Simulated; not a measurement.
Single-point calculation, with input and output: InPH4O (charge +1)

The run: single-point calculation of InPH4O, charge +1, multiplicity 2. Method and program: HF/STO-3G, UHF.

The geometry was optimised with HF/STO-3G.

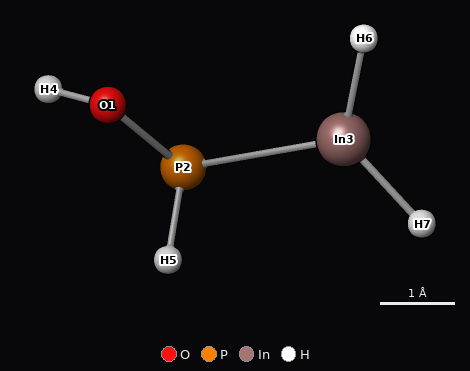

The structure as given in the input (ball-and-stick view, seen at a tilt; atoms are numbered from 1 in the order of the input). Sticks mark near contacts. Bond lengths as drawn: H–In 1.57 Å, H–O 0.99 Å, H–P 1.39 Å, In–P 2.47 Å and O–P 1.72 Å.

## Input file
```yaml
crystal:
  periodic: [false, false, false]
  atoms:
    - {symbol: O, position_ang: [-1.806831, 0.096796, 0.172385]}
    - {symbol: P, position_ang: [-0.560220, -0.278517, -0.945118]}
    - {symbol: In, position_ang: [1.416694, 0.392650, 0.367209]}
    - {symbol: H, position_ang: [-2.621292, 0.212321, -0.378370]}
    - {symbol: H, position_ang: [-0.479234, -1.630111, -0.639772]}
    - {symbol: H, position_ang: [1.318828, 1.634894, 1.322414]}
    - {symbol: H, position_ang: [2.731956, -0.428033, 0.101252]}
basis:
  gaussian: {orbitals: STO-3G}
total_charge: 1
magnetization: {spin_polarized: true, initial_magnetization: 1}
hamiltonian: {xc: hf}
```

Run on 1 thread of Arm Neoverse V2, 24 GiB of memory available, shared host.

Command:
```bash
dft run in.yaml --threads 1 --pin off --max-ram 3480MiB --events-out events.jsonl --progress --plain --runs-dir runs
```

## The program's output
```
Functional definition: HF
  name "HF"
  exchange = exact_x
  correlation = 0
588 factors; integrals over basis functions are off by at most 6.5e-5 eV
mean field evaluation 1: about -165870.3114 eV, gradient 2.1e1 eV
mean field evaluation 2: about -165870.3532 eV, gradient 2.1e1 eV
mean field evaluation 4: about -165874.3224 eV, gradient 1.8e0 eV
mean field evaluation 8: about -165874.4582 eV, gradient 8.3e-2 eV
mean field -165874.45668380 eV, -6095.7738493846 hartree, gradient 4.8e-5 eV, S^2 0.755833; 0 other end points of the search recorded, 0 dependent functions left out
reference -165874.45668380 eV, -6095.7738493846 hartree; 38, 37 occupied and 7, 8 virtual orbitals, 588 factors
Total energy: -165874.45668380 eV, -6095.7738493846 hartree
```

## Key numbers

```tsv
quantity	value
outcome	converged
total energy	−6095.773849 hartree
basis functions	45
⟨S²⟩	0.756
SCF solution under orbital rotations	stable
wall time	0.8 s
peak memory	0.12 GiB
```
